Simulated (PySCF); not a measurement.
Spin–spin coupling calculation, with input and output: C2H9PSi2

C2H9PSi2, computed with KT3/STO-3G indirect spin-spin coupling, non-relativistic, gas phase (PySCF 2.14.0).

Some settings of this run were made unusual or wrong on purpose. The geometry comes from this level: GFN2-xTB, altered. Figures and captions count atoms from 1; the log counts them from 0 in places.

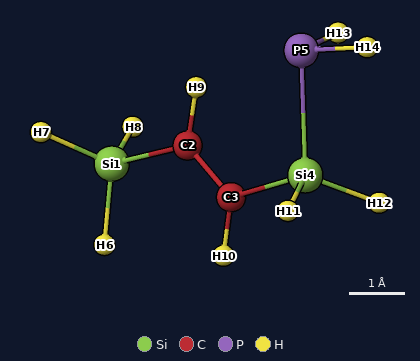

Fig. 1: The input geometry (ball-and-stick view, seen at a tilt; atoms are numbered from 1 in the order of the input). Bond lengths as drawn: C–C 1.37 Å, C–H 1.12 Å, C–Si 1.94 Å, H–P 1.42 Å, H–Si 1.51 to 1.52 Å and P–Si 2.31 Å.

The input:
```
{"job": {"kind": "j", "xc": "KT3", "basis": "STO-3G", "scf": {"aux": "cc-pvdz-ri", "max_cycle": 82}}, "charge": 0, "multiplicity": 1}
Si    -2.790293     0.644611     0.006495
C     -0.872195     0.359759     0.042826
C     -0.236259    -0.841735     0.218224
Si     1.693228    -1.053854     0.265696
P      2.574404     1.064480    -0.003560
H     -3.490433    -0.659682     0.291196
H     -3.148350     1.672333     1.051004
H     -3.182246     1.153267    -1.359625
H     -0.228668     1.269115    -0.088761
H     -0.853130    -1.761949     0.353684
H      2.158036    -1.566899     1.610635
H      2.138869    -2.033951    -0.800696
H      2.325249     1.134719    -1.404385
H      3.911089     0.619298    -0.205564
```

The first line tells a small driver script what to run in PySCF; the rest is the geometry in Å.

Launched with:
```bash
OMP_NUM_THREADS=1 python <driver script> task.json out
```

Output:
```
final grid: 106544 points
cycle   1  E = -999.0688728012  dE = -5.994e-01  |g| = 2.843e-01  |ddm| = 4.270e+00
cycle   2  E = -999.0564977639  dE =  1.238e-02  |g| = 3.354e-01  |ddm| = 1.095e+00
cycle   3  E = -999.1013517101  dE = -4.485e-02  |g| = 3.677e-02  |ddm| = 6.145e-01
cycle   4  E = -999.1016579763  dE = -3.063e-04  |g| = 2.648e-02  |ddm| = 8.331e-02
cycle   5  E = -999.1018731602  dE = -2.152e-04  |g| = 5.101e-03  |ddm| = 3.566e-02
cycle   6  E = -999.1018837459  dE = -1.059e-05  |g| = 8.231e-04  |ddm| = 1.006e-02
cycle   7  E = -999.1018840524  dE = -3.065e-07  |g| = 1.231e-04  |ddm| = 1.727e-03
cycle   8  E = -999.1018840588  dE = -6.404e-09  |g| = 2.676e-05  |ddm| = 3.008e-04
cycle   9  E = -999.1018840592  dE = -4.370e-10  |g| = 2.199e-06  |ddm| = 7.956e-05
converged SCF energy = -999.1018840592

Indirect spin-spin couplings (Hz)
  i      j    bonds     total        FC       PSO       DSO        SD
  0 Si   1 C    1    -40.645   -41.524     1.906    -0.077    -0.948
  0 Si   2 C    2      4.770     5.002    -0.109     0.017    -0.141
  0 Si   3 Si   3      6.451     6.277     0.029    -0.020     0.165
  0 Si   5 H    1   -173.412  -173.994     0.865    -0.171    -0.112
  0 Si   6 H    1   -173.050  -173.621     0.857    -0.162    -0.124
  0 Si   7 H    1   -172.026  -172.594     0.853    -0.162    -0.122
  0 Si   8 H    2     -1.727    -2.129     0.236     0.127     0.040
  0 Si   9 H    3     -5.243    -5.221     0.013    -0.016    -0.019
  0 Si  10 H    4      0.546     0.448    -0.011     0.113    -0.004
  0 Si  11 H    4      0.267     0.166    -0.011     0.115    -0.003
  1 C    2 C    1     40.033    47.316    -7.483     0.201         -
  1 C    3 Si   2      4.519     4.757    -0.105     0.007    -0.140
  1 C    4 P    3      2.686     2.709    -0.049     0.038    -0.012
  1 C    5 H    2      1.027     1.204    -0.022    -0.156         -
  1 C    6 H    2     -0.667    -0.622     0.081    -0.127         -
  1 C    7 H    2     -1.253    -1.216     0.091    -0.128         -
  1 C    8 H    1    117.578   117.230    -0.634     0.982         -
  1 C    9 H    2     -9.826    -7.956    -1.576    -0.294         -
  1 C   10 H    3      5.288     5.589    -0.067    -0.234         -
  1 C   11 H    3      4.663     4.972    -0.063    -0.246         -
  1 C   13 H    4      0.378     0.684    -0.025    -0.280         -
  2 C    3 Si   1    -37.408   -38.338     1.953    -0.094    -0.930
  2 C    4 P    2      3.517     3.620    -0.028    -0.007    -0.069
  2 C    5 H    3      0.482     0.576    -0.148     0.053         -
  2 C    6 H    3      5.194     5.502    -0.057    -0.251         -
  2 C    7 H    3      5.304     5.598    -0.065    -0.229         -
  2 C    8 H    2    -10.116    -8.306    -1.584    -0.225         -
  2 C    9 H    1    118.293   118.061    -0.695     0.928         -
  2 C   10 H    2     -1.822    -1.772     0.084    -0.134         -
  2 C   11 H    2      0.440     0.483     0.077    -0.120         -
  2 C   12 H    3     -0.123    -0.111    -0.026     0.014         -
  2 C   13 H    3      2.900     3.190     0.032    -0.322         -
  3 Si   4 P    1     54.814    56.044     8.088    -0.065    -9.253
  3 Si   5 H    4      0.537     0.522    -0.024     0.080    -0.041
  3 Si   6 H    4      0.244     0.155    -0.015     0.105    -0.001
  3 Si   7 H    4      0.645     0.556    -0.012     0.104    -0.002
  3 Si   8 H    3     -6.205    -6.156     0.014    -0.069     0.007
  3 Si   9 H    2     -1.385    -1.710     0.223     0.111    -0.009
  3 Si  10 H    1   -164.060  -164.559     0.902    -0.264    -0.139
  3 Si  11 H    1   -158.896  -159.434     0.944    -0.259    -0.146
  3 Si  12 H    2      7.648     7.392     0.171     0.014     0.072
  3 Si  13 H    2      6.536     6.273     0.176     0.019     0.066
  4 P    5 H    5      0.160     0.369     0.035    -0.217    -0.027
  4 P    8 H    4     -1.318    -1.852     0.128     0.549    -0.142
  4 P    9 H    3     -0.012     0.475     0.015    -0.473    -0.029
  4 P   10 H    2     13.285    13.860    -0.138    -0.226    -0.210
  4 P   11 H    2     -5.009    -4.316    -0.178    -0.307    -0.207
  4 P   12 H    1    -17.519   -17.374    -0.360     0.636    -0.421
  4 P   13 H    1    -18.334   -18.172    -0.376     0.605    -0.391
  5 H    6 H    2      5.164     7.000     0.101    -1.937         -
  5 H    7 H    2      5.010     6.815     0.100    -1.904         -
  5 H    8 H    3      8.261    10.013     0.211    -1.962         -
  5 H    9 H    4      1.279     0.214    -0.223     1.288         -
  5 H   10 H    5     -0.343    -0.037     0.052    -0.359         -
  5 H   11 H    5     -0.431    -0.109     0.055    -0.377         -
  5 H   12 H    6     -0.401    -0.000     0.066    -0.467         -
  5 H   13 H    6     -0.420     0.217     0.077    -0.714         -
  6 H    7 H    2      4.018     5.805     0.111    -1.898         -
  6 H    8 H    3      0.201     0.382     0.047    -0.229         -
  6 H    9 H    4     -3.143    -2.255     0.062    -0.950         -
  6 H   10 H    5      1.904     2.272     0.045    -0.413         -
  6 H   11 H    5     -0.531     0.141     0.085    -0.757         -
  6 H   12 H    6     -0.274    -0.007     0.051    -0.318         -
  6 H   13 H    6     -0.603     0.001     0.064    -0.668         -
  7 H    8 H    3      0.342     0.649     0.068    -0.375         -
  7 H    9 H    4     -3.309    -2.538     0.047    -0.818         -
  7 H   10 H    5     -0.213     0.456     0.086    -0.755         -
  7 H   11 H    5      2.002     2.363     0.043    -0.404         -
  7 H   13 H    6     -0.595    -0.038     0.060    -0.617         -
  8 H    9 H    3     23.274    25.887    -0.008    -2.605         -
  8 H   10 H    4     -3.215    -2.415     0.048    -0.848         -
  8 H   11 H    4     -2.747    -1.878     0.055    -0.924         -
  8 H   12 H    5      1.153    -0.120    -0.194     1.467         -
  8 H   13 H    5     -2.205    -0.937     0.047    -1.315         -
  9 H   10 H    3      0.406     0.789     0.073    -0.456         -
  9 H   11 H    3      0.054     0.344     0.058    -0.349         -
  9 H   12 H    4     -1.316    -0.530     0.127    -0.914         -
  9 H   13 H    4     -1.488    -0.342     0.146    -1.291         -
 10 H   11 H    2      8.188     9.688     0.088    -1.588         -
 10 H   12 H    3      7.422     9.198     0.137    -1.913         -
 10 H   13 H    3     -0.488    -0.325     0.001    -0.164         -
 11 H   12 H    3      2.519     2.328    -0.055     0.247         -
 11 H   13 H    3      1.191     1.061    -0.039     0.169         -
 12 H   13 H    2    -14.970   -14.554     0.144    -0.560         -
```

What the run reported:

```csv
quantity,value
outcome,converged
total energy,−999.101884 hartree
HOMO,−3.51 eV
LUMO,1.99 eV
dipole moment,0.55 D
hardware,"1 CPU thread, shared host"
wall time,4.6 s
peak memory,0.51 GiB
```

Some settings of this run were drawn to be unusual or wrong. It converged; results that depend on the unusual settings are not reference values.

Hardware used: one thread of Arm Neoverse V2. The machine was shared with other jobs.
